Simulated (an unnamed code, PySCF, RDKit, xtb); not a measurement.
# MoSF4: which of the isomers drawn lies lowest?

A sample of isomers of MoSF4 is drawn. Aim: find which of them has the lowest free energy at 298.15 K, then its properties. The sample is small against all isomers, and the most stable one of this formula need not be in it. One structure proposed beforehand is put among the starts (marked given), to see whether the search confirms or beats it.

Plan: many cheap relaxations first (GFN2-xTB), then density-functional screening, relaxation at PBE0-D4/def2-SVP, vibrations and a final energy. The numbers are computed, not measured.

1 further run of the same task is left out (set aside as unsound or not needed).

## (1) Drawing up candidates

Isomers were drawn by moving bonds and hydrogen atoms under normal valences; this is a sample, not all of them. O–O, O–halogen and N–halogen bonds and N–N–N chains are not drawn. That gives 1 candidate.

```csv
label,SMILES,spin
c706,[F][Mo]([F])([F])([F])=[S],singlet
```

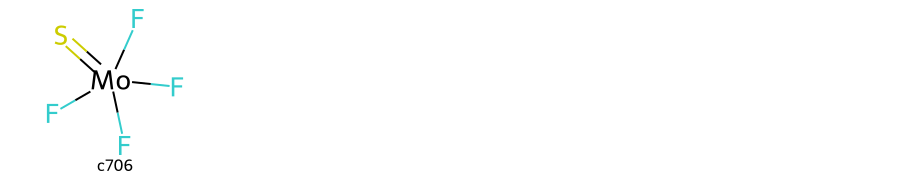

Structural formulas of the candidates.

Candidates are built by distance geometry, with a force field where one applies, in up to four conformers (letters a to d). 6 more come from a given structure, shaken or with two atoms exchanged.

## (2) First filter: tight binding

All 9 starts are relaxed the same way. One of them, c226 (given structure shaken), in full:

start.xyz

```xyz
6
c226
F     -0.726792     1.055538    -1.835684
F     -1.649573    -0.542529     1.111481
F      1.321783    -0.928989     0.899816
F      1.158609     0.044936    -0.541583
Mo    -0.293976    -0.641778    -0.719195
S      0.021008     1.731199     0.559951
```

Run with:

```bash
$ xtb start.xyz --gfn 2 --opt
```

The program printed, cut to the lines that bear on the results:

```text
* xtb version 6.7.1
[...]
          :  # basis functions                  36          :
[...]
          :  # electrons                        40          :
[...]
          :  Hamiltonian                  GFN2-xTB          :
[...]
          :  net charge                          0          :
          :  unpaired electrons                  0          :
[...]
   *** convergence criteria satisfied after 62 iterations ***
[...]
   *** GEOMETRY OPTIMIZATION CONVERGED AFTER 20 ITERATIONS ***
[...]
   *** convergence criteria satisfied after 3 iterations ***
[...]
         ::                     SUMMARY                     ::
         :::::::::::::::::::::::::::::::::::::::::::::::::::::
         :: total energy             -24.497862316472 Eh    ::
         :: gradient norm              0.000153396191 Eh/a0 ::
         :: HOMO-LUMO gap              3.099580728335 eV    ::
         ::.................................................::
         :: SCC energy               -24.544629991687 Eh    ::
         :: -> isotropic ES            0.116572036419 Eh    ::
         :: -> anisotropic ES         -0.005370861952 Eh    ::
         :: -> anisotropic XC          0.003546729653 Eh    ::
         :: -> dispersion             -0.004910322430 Eh    ::
         :: repulsion energy           0.046767675215 Eh    ::
         :: add. restraining           0.000000000000 Eh    ::
         :: total charge               0.000000000000 e     ::
         :::::::::::::::::::::::::::::::::::::::::::::::::::::
[...]
        20        2.0000           -0.4582039             -12.4684 (HOMO)
        21                         -0.3442964              -9.3688 (LUMO)
[...]
     #   Z          covCN         q      C6AA      α(0)
     1   9          0.736    -0.287    12.176     4.121
     2   9          0.736    -0.287    12.176     4.121
     3   9          0.736    -0.287    12.176     4.121
     4   9          0.736    -0.287    12.175     4.121
     5  42          3.865     1.234   322.040    36.943
     6  16          0.919    -0.087   142.745    20.208
[...]
     #   Z sym  total        # sym  WBO       # sym  WBO       # sym  WBO
 ---------------------------------------------------------------------------
     1   9      1.254 --     5      1.065
     2   9      1.254 --     5      1.065
     3   9      1.254 --     5      1.065
     4   9      1.254 --     5      1.066
     5  42      6.649 --     6      2.387     4      1.066     2      1.065
                             1      1.065     3      1.065
     6  16      2.711 --     5      2.387
 ---------------------------------------------------------------------------
[...]
molecular dipole:
                 x           y           z       tot (Debye)
 q only:        0.034       0.351       0.181
   full:       -0.061      -0.643      -0.333       1.846
molecular quadrupole (traceless):
[...]
          | TOTAL ENERGY              -24.497862316472 Eh   |
          | GRADIENT NORM               0.000153396191 Eh/α |
          | HOMO-LUMO GAP               3.099580728335 eV   |
           -------------------------------------------------
[...]
```

## (3) Distinct minima at GFN2-xTB

9 of the 9 relaxations converged; 6 ended on a minimum already found. 3 distinct structures remain:

```csv
label,start,SMILES after,spin,energy (kcal/mol),note
c276,altered,[F][Mo]([F])([F])([F])=[S],singlet,0.0,
c524,altered,[F][Mo]([F])([F])([F])=[S],singlet,36.3,
c706c,drawn,[F][S][Mo]([F])([F])[F] ‡,singlet,67.8,bonds changed
```

‡ marks the bonded skeleton alone, with all bonds drawn single: no Lewis structure was assigned that passes a check against the bond lengths.

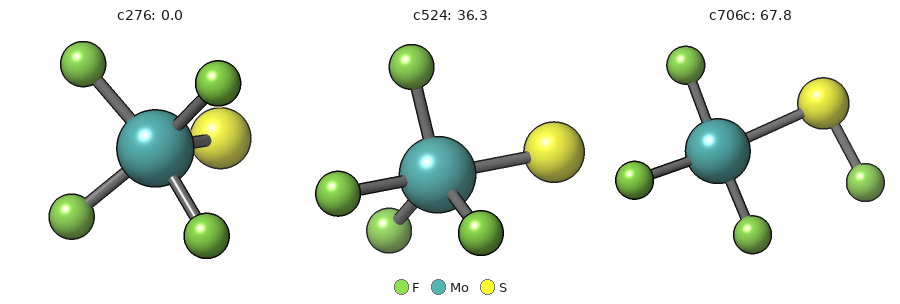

The 3 lowest minima that did not fall apart, with their GFN2-xTB energies in kcal/mol.

## (4) Second filter: single points

A choice of the minima (the low ones first, few conformers of a pattern, up to a cap) and the lowest that fell apart get a single point at r2SCAN-D4/def2-SVP on the tight-binding geometry, and one at HF/STO-3G for comparison. The lowest singlets are also tried as triplets at the same geometry (label ending in t). The first, c276:

input.yaml

```yaml
crystal:
  periodic: [false, false, false]
  atoms:
    - {symbol: F, position_ang: [-0.840164, 0.102470, -1.647453]}
    - {symbol: F, position_ang: [-1.275337, -0.752914, 0.592931]}
    - {symbol: F, position_ang: [1.120188, -0.992625, 0.966786]}
    - {symbol: F, position_ang: [1.555610, -0.138459, -1.274187]}
    - {symbol: Mo, position_ang: [0.152770, -0.122821, -0.215039]}
    - {symbol: S, position_ang: [0.232248, 1.878387, 0.564181]}
basis:
  gaussian: {orbitals: def2-SVP}
hamiltonian: {xc: {name: r2SCAN}, dispersion: d4}
scf: {lower_state_search: "off"}
output: {orbitals: {seedname: orbitals}}
```

Run with:

```bash
$ dft run input.yaml --threads 2 --pin off --max-ram 5220MiB --events-out events.jsonl --progress --plain --runs-dir runs
```

The program printed, cut to the lines that bear on the results:

```text
Warning: RAYON_NUM_THREADS=2 ignored (pool sized by the plan → 2); use --threads N
Functional definition: r2SCAN
  name "r2SCAN"
[...]
1100 factors; their error is unknown
[...]
mean field -23548.06072147 eV, -865.3752700650 hartree, gradient 4.6e-6 eV, S^2 0.000000; 0 other end points of the search recorded, 0 dependent functions left out
reference -23548.06074827 eV, -865.3752710502 hartree; 33, 33 occupied and 72, 72 virtual orbitals, 1100 factors
Total energy: -23548.09959652 eV, -865.3766986970 hartree
Checks for a lower state left out: stability, starts, cluster_reference, orbital_swaps, neighbouring_geometries, increment
```

It took 3.3 s on 2 threads of Arm Neoverse V2, shared host.

Relative energies in kcal/mol, each column from its lowest structure that stays in one piece:

```csv
label,SMILES,spin,GFN2-xTB,HF/STO-3G,r2SCAN-D4/def2-SVP
c276,[F][Mo]([F])([F])([F])=[S],singlet,0.0,0.0,0.0
c524,[F][Mo]([F])([F])([F])=[S],singlet,36.3,15.3,8.5
c276t,[F][Mo]([F])([F])([F])=[S],triplet,–,–,63.1
c706ct,[F][S][Mo]([F])([F])[F] ‡,triplet,–,–,108.4
c706c,[F][S][Mo]([F])([F])[F] ‡,singlet,67.8,71.7,108.8
```

‡ marks the bonded skeleton alone, with all bonds drawn single: no Lewis structure was assigned that passes a check against the bond lengths.

## (5) Relaxing the best candidates

3 candidates are relaxed at PBE0-D4/def2-SVP (chosen among the lowest in one piece, with other spins of them). The first, c276:

input.yaml

```yaml
crystal:
  periodic: [false, false, false]
  atoms:
    - symbol: F
      position_ang: [-0.840164, 0.102470, -1.647453]
    - symbol: F
      position_ang: [-1.275337, -0.752914, 0.592931]
    - symbol: F
      position_ang: [1.120188, -0.992625, 0.966786]
    - symbol: F
      position_ang: [1.555610, -0.138459, -1.274187]
    - symbol: Mo
      position_ang: [0.152770, -0.122821, -0.215039]
    - symbol: S
      position_ang: [0.232248, 1.878387, 0.564181]
basis:
  gaussian: {orbitals: def2-SVP}
hamiltonian: {xc: pbe0, dispersion: d4}
scf: {lower_state_search: "off"}
relax: {f_tol: 0.003}
```

Run with:

```bash
$ dft run input.yaml --threads 2 --pin off --max-ram 5220MiB --events-out events.jsonl --progress --plain --runs-dir runs
```

The program printed, cut to the lines that bear on the results:

```text
Warning: RAYON_NUM_THREADS=2 ignored (pool sized by the plan → 2); use --threads N
[...]
Functional definition: PBE0
  name "PBE0"
[...]
1095 factors; integrals over basis functions are off by at most 1.8e-4 eV
[...]
mean field -23536.92559258 eV, -864.9660616261 hartree, gradient 3.1e-6 eV, S^2 0.000000; 0 other end points of the search recorded, 0 dependent functions left out
[...]
reference -23536.92564727 eV, -864.9660636359 hartree; 33, 33 occupied and 72, 72 virtual orbitals, 1095 factors
relax step   1: F+E_penalty+E_count = -23537.07170685 eV  Δ(F+E_penalty+E_count) = +0.000e0 eV  max|allowed force component| = 6.181e0 eV/Å  Δτ_max = 0.0000 Å  (17 SCF iters, accepted)
[...]
relax step   4: F+E_penalty+E_count = -23537.75361243 eV  Δ(F+E_penalty+E_count) = -1.782e-3 eV  max|allowed force component| = 3.228e-2 eV/Å  Δτ_max = 0.0081 Å  (24 SCF iters, accepted)
[...]
relax step   5: F+E_penalty+E_count = -23537.75364001 eV  Δ(F+E_penalty+E_count) = -2.758e-5 eV  max|allowed force component| = 8.120e-4 eV/Å  Δτ_max = 0.0014 Å  (15 SCF iters, accepted)
Total energy: -23537.75369538 eV, -864.9964938429 hartree
Atom 0 at    -0.867911     0.087917    -1.693874 Å, force     0.000026     0.000087     0.000093 eV/Å
Atom 1 at    -1.314738    -0.789920     0.606556 Å, force     0.000005     0.000296     0.000093 eV/Å
Atom 2 at     1.145746    -1.036762     0.990324 Å, force    -0.000043     0.000301     0.000045 eV/Å
Atom 3 at     1.592567    -0.159116    -1.310168 Å, force     0.000028     0.000281     0.000080 eV/Å
Atom 4 at     0.156695    -0.026037    -0.177240 Å, force    -0.000080    -0.000812    -0.000381 eV/Å
Atom 5 at     0.232956     1.897957     0.571620 Å, force     0.000065    -0.000153     0.000070 eV/Å
Dipole moment:     0.011009     0.277769     0.108115 e Å
Checks for a lower state left out: stability, starts, cluster_reference, orbital_swaps, neighbouring_geometries, increment
```

It took 13 s on 2 threads of Arm Neoverse V2, shared host.

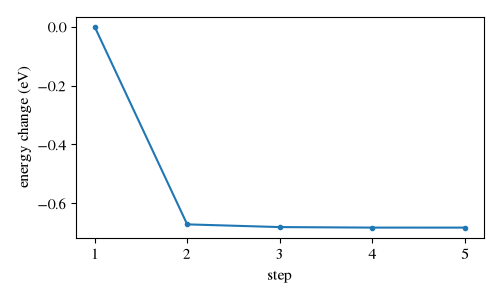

Energy along the run, all evaluated steps.

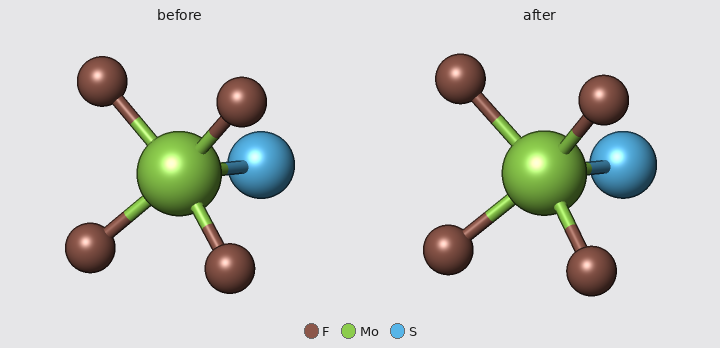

Before and after, at one scale.

After the run. Bond lengths: F1–Mo5 1.834 Å, F2–Mo5 1.834 Å, F3–Mo5 1.834 Å, F4–Mo5 1.834 Å, Mo5–S6 2.066 Å. Angles: F1–Mo5–F2 86.0°, F1–Mo5–F3 149.6°, F1–Mo5–F4 86.0°, F1–Mo5–S6 105.2°, F2–Mo5–F3 86.0°, F2–Mo5–F4 149.5°, F2–Mo5–S6 105.2°, F3–Mo5–F4 86.0°, F3–Mo5–S6 105.2°, F4–Mo5–S6 105.2°.

## (6) After refinement

```csv
label,spin,r2SCAN-D4/def2-SVP (kcal/mol),"PBE0-D4/def2-SVP, relaxed (kcal/mol)",time
c276,singlet,0.0,0.0,13 s
c524,singlet,8.5,22.0,16 s
c276t,triplet,63.1,39.2,85 s
```

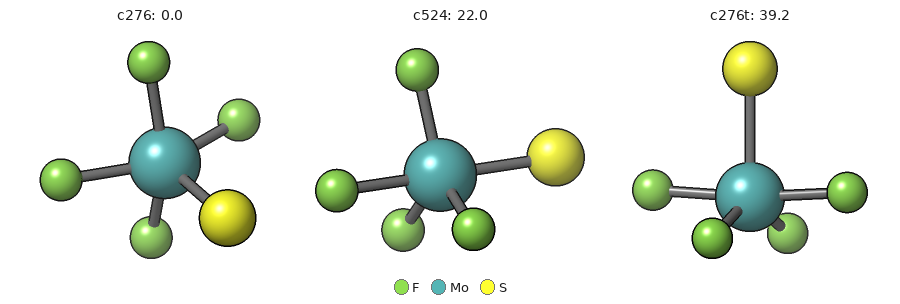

The relaxed structures, with energies at PBE0-D4/def2-SVP in kcal/mol.

## (7) Vibrations and thermal terms

The lowest few in one piece go on as finalists. Harmonic vibrations at PBE0-D4/def2-SVP test each finalist and give the zero-point energy and the thermal terms. The first, c276:

input.yaml

```yaml
basis:
  gaussian:
    orbitals: def2-SVP
crystal:
  periodic: [false, false, false]
  atoms:
    - symbol: F
      position_ang: [-0.867911, 0.087917, -1.693874]
    - symbol: F
      position_ang: [-1.314738, -0.789920, 0.606556]
    - symbol: F
      position_ang: [1.145746, -1.036762, 0.990324]
    - symbol: F
      position_ang: [1.592567, -0.159116, -1.310168]
    - symbol: Mo
      position_ang: [0.156695, -0.026037, -0.177240]
    - symbol: S
      position_ang: [0.232956, 1.897957, 0.571620]
total_charge: 0
hamiltonian:
  xc: pbe0
  dispersion: d4
scf:
  lower_state_search: "off"
phonons: {}
```

Run with:

```bash
$ dft run input.yaml --threads 2 --pin off --max-ram 5220MiB --events-out events.jsonl --progress --plain --runs-dir runs
```

The program printed, cut to the lines that bear on the results:

```text
Warning: RAYON_NUM_THREADS=2 ignored (pool sized by the plan → 2); use --threads N
[... 2 set-up lines as earlier in the session ...]
[...]
1097 factors; integrals over basis functions are off by at most 1.4e-4 eV
[...]
mean field -23537.61017043 eV, -864.9912193982 hartree, gradient 5.0e-6 eV, S^2 0.000000; 0 other end points of the search recorded, 0 dependent functions left out
[...]
reference -23537.61022581 eV, -864.9912214333 hartree; 33, 33 occupied and 72, 72 virtual orbitals, 1097 factors
[...]
1097 factors; integrals over basis functions are off by at most 1.4e-4 eV
mean field -23537.61005409 eV, -864.9912151228 hartree, gradient 1.8e-6 eV, S^2 0.000000; 0 other end points of the search recorded, 0 dependent functions left out
[...]
reference -23537.61010947 eV, -864.9912171578 hartree; 33, 33 occupied and 72, 72 virtual orbitals, 1097 factors
[...]
reference -23537.61019983 eV, -864.9912204784 hartree; 33, 33 occupied and 72, 72 virtual orbitals, 1097 factors
Total energy: -23537.75369711 eV, -864.9964939063 hartree
Atom 0 at    -0.867911     0.087917    -1.693874 Å, force     0.000031     0.000089     0.000076 eV/Å
Atom 1 at    -1.314738    -0.789920     0.606556 Å, force    -0.000008     0.000282     0.000103 eV/Å
Atom 2 at     1.145746    -1.036762     0.990324 Å, force    -0.000031     0.000293     0.000049 eV/Å
Atom 3 at     1.592567    -0.159116    -1.310168 Å, force     0.000012     0.000286     0.000090 eV/Å
Atom 4 at     0.156695    -0.026037    -0.177240 Å, force    -0.000078    -0.000784    -0.000376 eV/Å
Atom 5 at     0.232956     1.897957     0.571620 Å, force     0.000074    -0.000166     0.000058 eV/Å
Dipole moment:     0.011010     0.277768     0.108114 e Å
Vibrations: 125.47 214.21 214.22 249.62 249.62 265.84 339.36 627.72 627.93 728.63 739.29 739.29 cm⁻¹, zero-point energy 0.317474 eV
Checks for a lower state left out: stability, starts, cluster_reference, orbital_swaps, neighbouring_geometries, increment
```

Run time: 53 s. Hardware: 2 threads of Arm Neoverse V2, shared host.

## (8) Thermal terms of the finalists

At 298.15 K and 1 atm, ideal gas, rigid rotor and harmonic oscillator:

```csv
label,SMILES,spin,point group,lowest mode (cm⁻¹),zero-point (kcal/mol),G − E (kcal/mol)
c276,[F][Mo]([F])([F])([F])=[S],singlet,C4v,125,7.3,-12.2
c524,[F][Mo]([F])([F])([F])=[S],singlet,C3v,81,7.0,-13.2
c276t,[F][Mo]([F])([F])([F])=[S],triplet,C2v,103,6.5,-14.8
```

## (9) Last filter: a higher level

Single points at CCSD(T)/def2-SVP + MP2/def2-TZVPP - MP2/def2-SVP on the refined geometries decide the order.

c276, CCSD(T)/def2-SVP:

input.yaml

```yaml
crystal:
  periodic: [false, false, false]
  atoms:
    - {symbol: F, position_ang: [-0.867911, 0.087917, -1.693874]}
    - {symbol: F, position_ang: [-1.314738, -0.789920, 0.606556]}
    - {symbol: F, position_ang: [1.145746, -1.036762, 0.990324]}
    - {symbol: F, position_ang: [1.592567, -0.159116, -1.310168]}
    - {symbol: Mo, position_ang: [0.156695, -0.026037, -0.177240]}
    - {symbol: S, position_ang: [0.232956, 1.897957, 0.571620]}
basis:
  gaussian:
    orbitals: def2-SVP
correlation:
  method: ccsd_t
  frozen_orbitals: {S: 5, Mo: 0, F: 1}
```

Run with:

```bash
$ dft run input.yaml --threads 2 --pin off --max-ram 5220MiB --events-out events.jsonl --progress --plain --runs-dir runs
```

The program printed, cut to the lines that bear on the results:

```text
Warning: RAYON_NUM_THREADS=2 ignored (pool sized by the plan → 2); use --threads N
Functional definition: HF
  name "HF"
[...]
993 factors; integrals over basis functions are off by at most 8.9e-4 eV
[...]
mean field -23468.12654023 eV, -862.4377430861 hartree, gradient 6.0e-6 eV, S^2 0.000000; 0 other end points of the search recorded, 0 dependent functions left out; unrestricted orbitals would lower it
[...]
9 core orbitals not correlated: weight in the atoms' cores, before any rotation towards them, 1.000 or more for the frozen orbitals, at most 0.000 for the correlated occupied ones
reference -23468.12654023 eV, -862.4377430861 hartree; 24, 24 occupied and 72, 72 virtual orbitals, 993 factors
second order -36.46637043 eV of doubles, -0.00000000 eV of singles
cycle   1  -32.42410638 eV  change     4.0e0 eV  update   3.4e-1
[...]
cycle  12  -34.74386879 eV  change    5.3e-5 eV  update   1.9e-5
perturbative correction -1.60418442 eV, -0.0589526900 hartree
Total energy: -23504.47459344 eV, -863.7735094038 hartree
```

Run time: 12 s. Hardware: 2 threads of Arm Neoverse V2, shared host.

## (10) c276 at MP2/def2-TZVPP

input.yaml: that of step 9 with these lines changed.

```diff
@@ -11,5 +11,5 @@
   gaussian:
-    orbitals: def2-SVP
+    orbitals: def2-TZVPP
 correlation:
-  method: ccsd_t
+  method: mp2
   frozen_orbitals: {S: 5, Mo: 0, F: 1}
```

Run with:

```bash
$ dft run input.yaml --threads 2 --pin off --max-ram 5220MiB --events-out events.jsonl --progress --plain --runs-dir runs
```

The program printed:

```text
Warning: RAYON_NUM_THREADS=2 ignored (pool sized by the plan → 2); use --threads N
[... 2 set-up lines as earlier in the session ...]
  exchange = exact_x
  correlation = 0
1478 factors; integrals over basis functions are off by at most 5.5e-4 eV
mean field evaluation 1: about -23475.1716 eV, gradient 8.0e1 eV
mean field evaluation 2: about -23475.4864 eV, gradient 8.0e1 eV
mean field evaluation 4: about -23486.3584 eV, gradient 1.6e1 eV
mean field evaluation 8: about -23486.8544 eV, gradient 1.3e0 eV
mean field evaluation 16: about -23486.8626 eV, gradient 2.2e-6 eV
mean field -23486.86263165 eV, -863.1262817459 hartree, gradient 2.6e-6 eV, S^2 0.000000; 0 other end points of the search recorded, 0 dependent functions left out; unrestricted orbitals would lower it
9 core orbitals not correlated: weight in the atoms' cores, before any rotation towards them, 1.000 or more for the frozen orbitals, at most 0.000 for the correlated occupied ones
reference -23486.86263165 eV, -863.1262817459 hartree; 24, 24 occupied and 189, 189 virtual orbitals, 1478 factors
second order -48.79611774 eV of doubles, -0.00000000 eV of singles
Total energy: -23535.65874939 eV, -864.9195059977 hartree
```

Wall time 10 s (2 threads of Arm Neoverse V2, shared host); peak memory 0.6 GiB.

## (11) c524 at CCSD(T)/def2-SVP

input.yaml

```yaml
crystal:
  periodic: [false, false, false]
  atoms:
    - {symbol: F, position_ang: [-1.600117, 0.396007, -0.733006]}
    - {symbol: F, position_ang: [-0.073198, -1.562795, -1.009104]}
    - {symbol: F, position_ang: [0.084148, -1.090313, 1.442644]}
    - {symbol: F, position_ang: [1.523175, 0.359204, -0.923663]}
    - {symbol: Mo, position_ang: [0.009095, 0.027758, 0.017367]}
    - {symbol: S, position_ang: [0.098997, 1.806136, 1.159662]}
basis:
  gaussian:
    orbitals: def2-SVP
correlation:
  method: ccsd_t
  frozen_orbitals: {S: 5, Mo: 0, F: 1}
```

Run with:

```bash
$ dft run input.yaml --threads 2 --pin off --max-ram 5220MiB --events-out events.jsonl --progress --plain --runs-dir runs
```

The program printed, cut to the lines that bear on the results:

```text
Warning: RAYON_NUM_THREADS=2 ignored (pool sized by the plan → 2); use --threads N
[... 2 set-up lines as earlier in the session ...]
[...]
995 factors; integrals over basis functions are off by at most 7.2e-4 eV
[...]
mean field -23467.01415138 eV, -862.3968635496 hartree, gradient 3.8e-6 eV, S^2 0.000000; 4 other end points of the search recorded, 0 dependent functions left out; unrestricted orbitals would lower it
[...]
unrestricted determinant -23468.11072111 eV, -862.4371617441 hartree, S^2 1.3028
9 core orbitals not correlated: weight in the atoms' cores, before any rotation towards them, 1.000 or more for the frozen orbitals, at most 0.000 for the correlated occupied ones
reference -23467.01415138 eV, -862.3968635496 hartree; 24, 24 occupied and 72, 72 virtual orbitals, 995 factors
second order -36.80836745 eV of doubles, -0.00000000 eV of singles
cycle   1  -32.35758052 eV  change     4.5e0 eV  update   3.7e-1
[...]
cycle  14  -34.88641491 eV  change    2.7e-5 eV  update   1.2e-5
perturbative correction -1.66606713 eV, -0.0612268377 hartree
Total energy: -23503.56663342 eV, -863.7401424884 hartree
```

Run time: 53 s. Hardware: 2 threads of Arm Neoverse V2, shared host; peak memory 0.59 GiB.

For c276, c524 the log finds that unrestricted Hartree-Fock orbitals lie lower, a sign to watch the closed-shell reference there.

(Part 1 of 2 ends here.)
